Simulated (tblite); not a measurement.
# Geometry relaxation of C$_{2}$H$_{2}$F$_{4}$

System: C$_{2}$H$_{2}$F$_{4}$, SMILES FC(F)C(F)F.
Method: GFN2-xTB geometry optimisation, gas phase (tblite 0.8.0).

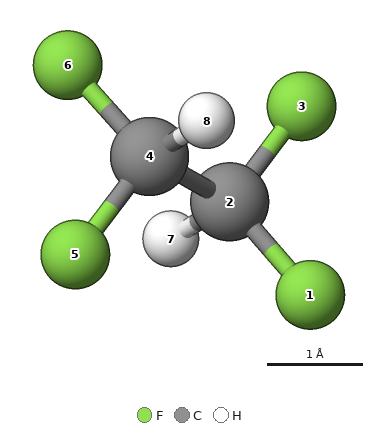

Figure 1. The starting structure (ball-and-stick view, seen at a tilt; atoms are numbered from 1 in the order of the input). Bond lengths as drawn: C–C 1.52 Å, C–F 1.34 to 1.37 Å and C–H 1.08 to 1.10 Å.

The input:
```
{"job": {"xc": "GFN2-xTB", "basis": "xTB", "kind": "relax"}, "charge": 0, "multiplicity": 1}
F     -1.306300    -1.190800    -0.041000
C     -0.734100     0.019100     0.196500
F     -1.405100     0.919900    -0.535000
C      0.727500    -0.007500    -0.218300
F      1.412300    -0.925600     0.542300
F      1.309000     1.186900     0.033900
H     -0.852000     0.261600     1.260700
H      0.858000    -0.254200    -1.263700
```

The first line tells a small driver script what to run in tblite; the rest is the geometry in Å.

Launched with:
```bash
OMP_NUM_THREADS=1 python <driver script> task.json out
```

Output:
```
step      E/eV     max force
  0    -659.06354    1.225
  1    -659.08854    0.207
  2    -659.09016    0.149
  3    -659.09142    0.096
  4    -659.09194    0.061
  5    -659.09208    0.029
  6    -659.09208    0.029
  7    -659.09212    0.023
  8    -659.09220    0.018
  9    -659.09222    0.016
 10    -659.09223    0.007
 11    -659.09223    0.004
 12    -659.09224    0.004
 13    -659.09224    0.004
```

Trajectory as extended XYZ (Å, eV, eV/Å), 12 frames, from step=0 to step=13:
```
8
Properties=species:S:1:pos:R:3:forces:R:3 step=0 energy=-659.06354
F    -1.3063   -1.1908   -0.0410    0.2140   0.3370   0.0270
C    -0.7341    0.0191    0.1965   -0.4860  -0.3530   0.2640
F    -1.4051    0.9199   -0.5350   -0.0310   0.0750  -0.1200
C     0.7275   -0.0075   -0.2183    0.9520  -0.2110   0.7410
F     1.4123   -0.9256    0.5423   -0.4990   0.4980  -0.4490
F     1.3090    1.1869    0.0339   -0.2120  -0.2050  -0.0540
H    -0.8520    0.2616    1.2607   -0.0450   0.0020   0.1090
H     0.8580   -0.2542   -1.2637    0.1070  -0.1430  -0.5200
8
Properties=species:S:1:pos:R:3:forces:R:3 step=1 energy=-659.08854
F    -1.3033   -1.1860   -0.0406    0.0590   0.0550  -0.0160
C    -0.7410    0.0141    0.2002   -0.0230  -0.0150   0.1270
F    -1.4056    0.9209   -0.5367    0.0220   0.0020  -0.0540
C     0.7411   -0.0105   -0.2077    0.0820  -0.1360  -0.1330
F     1.4051   -0.9185    0.5359   -0.0880   0.0510  -0.0310
F     1.3059    1.1840    0.0332   -0.0280   0.0710   0.0460
H    -0.8527    0.2616    1.2623   -0.0930   0.0130   0.1520
H     0.8595   -0.2562   -1.2711    0.0690  -0.0410  -0.0930
8
Properties=species:S:1:pos:R:3:forces:R:3 step=2 energy=-659.09016
F    -1.3022   -1.1850   -0.0408    0.0290   0.0120  -0.0090
C    -0.7417    0.0136    0.2024    0.0330   0.0370   0.0480
F    -1.4053    0.9210   -0.5376    0.0390  -0.0210  -0.0150
C     0.7429   -0.0127   -0.2093   -0.0240  -0.0020  -0.0870
F     1.4035   -0.9174    0.5351   -0.0240  -0.0160   0.0090
F     1.3054    1.1850    0.0339   -0.0360   0.0170   0.0210
H    -0.8541    0.2618    1.2647   -0.0820   0.0100   0.1240
H     0.8606   -0.2569   -1.2729    0.0660  -0.0370  -0.0900
8
Properties=species:S:1:pos:R:3:forces:R:3 step=3 energy=-659.09142
F    -1.3009   -1.1840   -0.0411    0.0110  -0.0060   0.0060
C    -0.7414    0.0141    0.2048    0.0420   0.0470   0.0040
F    -1.4041    0.9206   -0.5385    0.0400  -0.0220   0.0150
C     0.7437   -0.0139   -0.2119   -0.0640   0.0670  -0.0250
F     1.4018   -0.9170    0.5347    0.0100  -0.0400   0.0100
F     1.3041    1.1857    0.0347   -0.0350  -0.0240  -0.0090
H    -0.8570    0.2622    1.2690   -0.0550  -0.0010   0.0460
H     0.8629   -0.2583   -1.2763    0.0500  -0.0210  -0.0480
8
Properties=species:S:1:pos:R:3:forces:R:3 step=4 energy=-659.09194
F    -1.2999   -1.1834   -0.0412    0.0090  -0.0030   0.0180
C    -0.7407    0.0151    0.2063    0.0210   0.0210  -0.0070
F    -1.4029    0.9200   -0.5387    0.0260  -0.0050   0.0210
C     0.7433   -0.0137   -0.2136   -0.0420   0.0440   0.0080
F     1.4009   -0.9173    0.5345    0.0080  -0.0250  -0.0100
F     1.3027    1.1858    0.0349   -0.0200  -0.0210  -0.0210
H    -0.8594    0.2623    1.2721   -0.0310  -0.0070  -0.0080
H     0.8650   -0.2594   -1.2789    0.0300  -0.0040   0.0000
8
Properties=species:S:1:pos:R:3:forces:R:3 step=5 energy=-659.09208
F    -1.2994   -1.1832   -0.0409    0.0090  -0.0020   0.0180
C    -0.7403    0.0156    0.2068    0.0040   0.0020  -0.0030
F    -1.4021    0.9198   -0.5385    0.0130   0.0100   0.0130
C     0.7427   -0.0131   -0.2140   -0.0120   0.0080   0.0100
F     1.4006   -0.9177    0.5342   -0.0010  -0.0100  -0.0190
F     1.3020    1.1855    0.0347   -0.0090  -0.0040  -0.0190
H    -0.8607    0.2623    1.2728   -0.0210  -0.0070  -0.0190
H     0.8661   -0.2598   -1.2796    0.0170   0.0020   0.0180
8
Properties=species:S:1:pos:R:3:forces:R:3 step=7 energy=-659.09212
F    -1.2992   -1.1832   -0.0406    0.0070  -0.0030   0.0150
C    -0.7402    0.0156    0.2067    0.0020   0.0000  -0.0010
F    -1.4019    0.9200   -0.5383    0.0100   0.0110   0.0090
C     0.7425   -0.0130   -0.2139   -0.0060   0.0010   0.0030
F     1.4006   -0.9178    0.5339   -0.0010  -0.0090  -0.0160
F     1.3019    1.1855    0.0344   -0.0060   0.0020  -0.0150
H    -0.8610    0.2622    1.2726   -0.0190  -0.0050  -0.0110
H     0.8664   -0.2597   -1.2793    0.0140   0.0020   0.0150
8
Properties=species:S:1:pos:R:3:forces:R:3 step=8 energy=-659.09220
F    -1.2987   -1.1834   -0.0396    0.0000  -0.0060   0.0030
C    -0.7401    0.0157    0.2067   -0.0040  -0.0010   0.0020
F    -1.4012    0.9207   -0.5377    0.0020   0.0090  -0.0030
C     0.7420   -0.0128   -0.2136    0.0100  -0.0060  -0.0030
F     1.4006   -0.9185    0.5328    0.0010  -0.0050  -0.0030
F     1.3015    1.1856    0.0334   -0.0010   0.0100  -0.0020
H    -0.8623    0.2618    1.2717   -0.0130   0.0020   0.0120
H     0.8674   -0.2596   -1.2783    0.0050  -0.0020  -0.0070
8
Properties=species:S:1:pos:R:3:forces:R:3 step=9 energy=-659.09222
F    -1.2986   -1.1836   -0.0393   -0.0010  -0.0040   0.0010
C    -0.7401    0.0157    0.2067   -0.0030   0.0000   0.0040
F    -1.4011    0.9210   -0.5376    0.0020   0.0050  -0.0030
C     0.7421   -0.0129   -0.2136    0.0080  -0.0040  -0.0040
F     1.4006   -0.9187    0.5326    0.0020  -0.0040   0.0000
F     1.3014    1.1857    0.0332    0.0000   0.0070   0.0000
H    -0.8627    0.2618    1.2717   -0.0110   0.0020   0.0110
H     0.8676   -0.2596   -1.2782    0.0030  -0.0020  -0.0080
8
Properties=species:S:1:pos:R:3:forces:R:3 step=10 energy=-659.09223
F    -1.2985   -1.1838   -0.0390   -0.0010   0.0020  -0.0020
C    -0.7402    0.0157    0.2068    0.0000   0.0010   0.0040
F    -1.4008    0.9214   -0.5375    0.0020  -0.0030  -0.0010
C     0.7423   -0.0130   -0.2137    0.0000   0.0000  -0.0020
F     1.4007   -0.9190    0.5323    0.0040   0.0010   0.0010
F     1.3012    1.1861    0.0329    0.0000  -0.0010   0.0010
H    -0.8636    0.2618    1.2720   -0.0060   0.0010   0.0040
H     0.8681   -0.2597   -1.2783    0.0000  -0.0010  -0.0060
8
Properties=species:S:1:pos:R:3:forces:R:3 step=11 energy=-659.09223
F    -1.2985   -1.1838   -0.0390   -0.0010   0.0030  -0.0010
C    -0.7403    0.0157    0.2069    0.0010   0.0000   0.0030
F    -1.4007    0.9214   -0.5375    0.0020  -0.0040   0.0000
C     0.7424   -0.0130   -0.2137   -0.0020   0.0000  -0.0010
F     1.4007   -0.9191    0.5322    0.0030   0.0020   0.0000
F     1.3012    1.1861    0.0328    0.0000  -0.0030   0.0010
H    -0.8639    0.2619    1.2722   -0.0040   0.0010   0.0010
H     0.8682   -0.2597   -1.2785    0.0000   0.0000  -0.0030
8
Properties=species:S:1:pos:R:3:forces:R:3 step=13 energy=-659.09224
F    -1.2986   -1.1837   -0.0390   -0.0010   0.0010   0.0000
C    -0.7402    0.0157    0.2072    0.0010  -0.0010   0.0000
F    -1.4005    0.9213   -0.5375    0.0010  -0.0010   0.0000
C     0.7424   -0.0131   -0.2138   -0.0010  -0.0010   0.0010
F     1.4010   -0.9190    0.5322    0.0020   0.0020  -0.0020
F     1.3012    1.1860    0.0328    0.0010  -0.0020   0.0000
H    -0.8644    0.2619    1.2724   -0.0010   0.0000  -0.0010
H     0.8682   -0.2597   -1.2788   -0.0020   0.0010   0.0030
```

Results in brief:

```tsv
quantity	value
outcome	converged
total energy	−659.0922 eV
hardware	1 CPU thread, shared host
peak memory	0.18 GiB
```

Timing: the GFN2-xTB geometry optimisation behind this (8 atoms in its input) took 0.04 s of wall time on one thread of Arm Neoverse V1. The machine was shared with other jobs.
